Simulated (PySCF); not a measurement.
# C₃H₃F₃O₂ (SMILES COC(=O)C(F)(F)F): what the fields show

Input

```
{"job": {"xc": "KT2", "basis": "pcSseg-1", "solvent": "cyclohexane", "kind": "nmr", "pop": true}, "charge": 0, "multiplicity": 1}
C     -1.876471    -0.020665    -0.240155
O     -0.486211     0.120526    -0.537994
C      0.349695    -0.104459     0.450704
O      0.085819    -0.413710     1.573046
C      1.808053     0.096789    -0.062074
F      2.699073    -0.124784     0.899571
F      2.083754    -0.735153    -1.073077
F      1.993757     1.343668    -0.510654
H     -2.402872     0.200715    -1.164073
H     -2.086116    -1.038470     0.091807
H     -2.163057     0.678213     0.546934
```

Launched as:

```sh
OMP_NUM_THREADS=1 python ens_run.py task.json out
```

Geometry: GFN2-xTB.

The calculation used PySCF 2.14.0, KT2/pcSseg-1, SCF density, in a cyclohexane solvent model, non-relativistic.

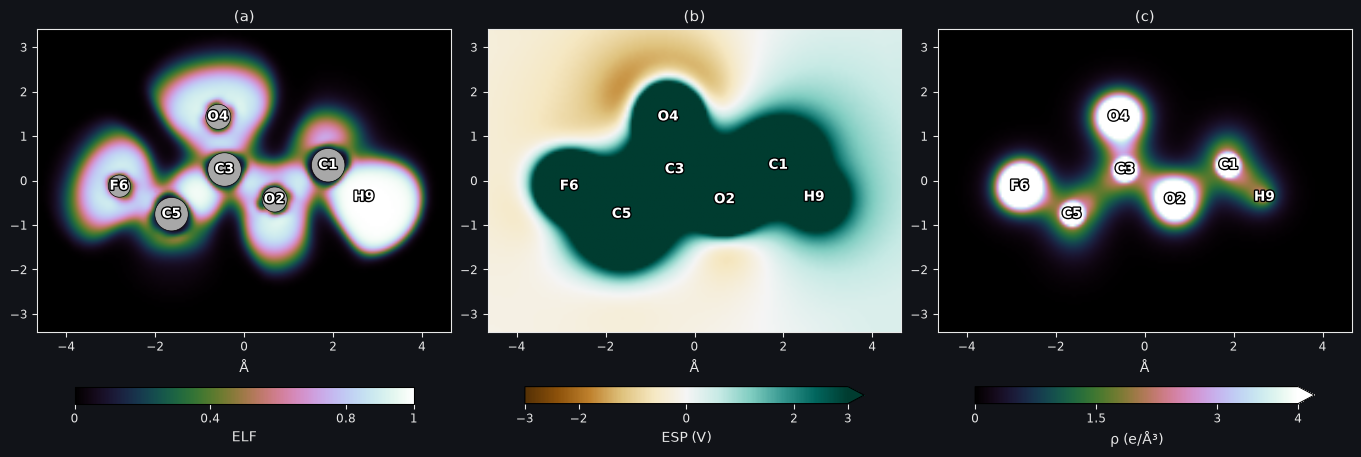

Figure 1. (a) electron localisation function; (b) molecular electrostatic potential; (c) total electron density on the plane of atoms C1, O2 and C3. Grey discs cover the atomic cores in the ELF map.

**Describe what can be read from this map.**

Atoms in the plane: C, O, F and H.
C–O (1.19 Å): ρ is about 3.4 e/Å³ halfway; the ELF peaks at about 0.85 between the atoms; a multiple bond.
C–F (1.33 Å): ρ at the midpoint is about 2.4 e/Å³; the ELF peaks at about 0.85 between the atoms; a polar covalent bond.
C–C (1.56 Å): ρ is about 1.7 e/Å³ halfway; the ELF peaks at about 1 between the atoms; a covalent bond.
C–H (1.09 Å): ρ at the midpoint is about 2.1 e/Å³; the ELF climbs to about 1 towards the hydrogen, as it does in any bond to H; a covalent bond by its length.
C–O (1.31 Å): the density is about 2.6 e/Å³ at the midpoint; the ELF peaks at about 0.85 between the atoms; a shared but strongly polarised pair.
The ELF also peaks beside O2, F6 and O4, away from the bonds: lone-pair regions.
In this plane, outside the dense part of the molecule, the potential is most negative (−1.6 V) near O4.

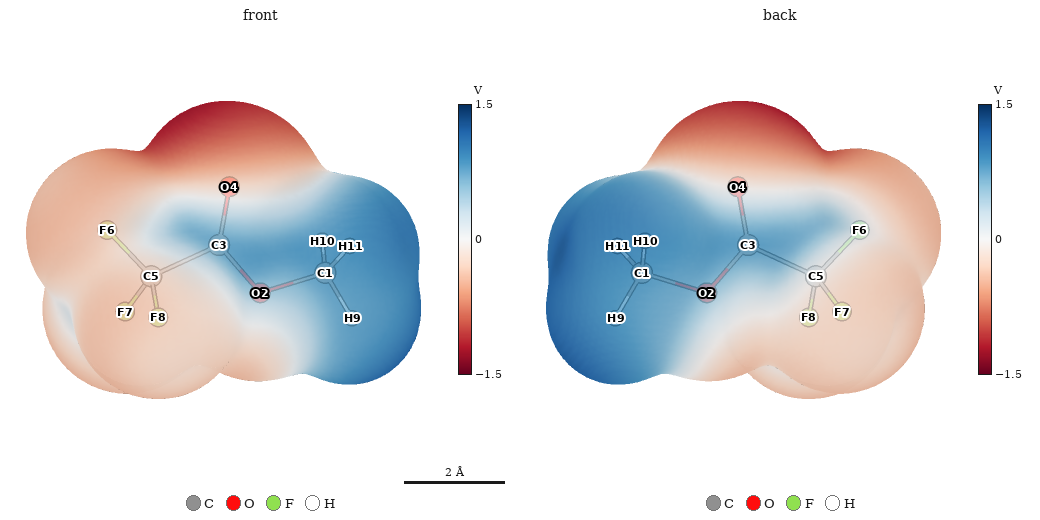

Figure 2. The electrostatic potential painted on the density surface at 0.001 e/bohr³, seen from the front and from behind; red is negative and blue positive.

**Which sites attract a positive test charge, and which a negative one?**

A positive charge is drawn to the negative regions and a negative charge to the positive ones. The most negative region (about −1.2 V) lies over O4, the most positive (about +1.2 V) over C1 and H9. O4 is a likely acceptor of a hydrogen bond.

**How polar is the molecule by this calculation?**

Its dipole moment is 3.33 D.

The KT2/pcSseg-1 NMR shielding run behind this (11 atoms in its input) took 16 s of wall time on one thread of Arm Neoverse V2, with a peak memory of 0.8 GiB. The host was shared with other jobs, which can slow a run.
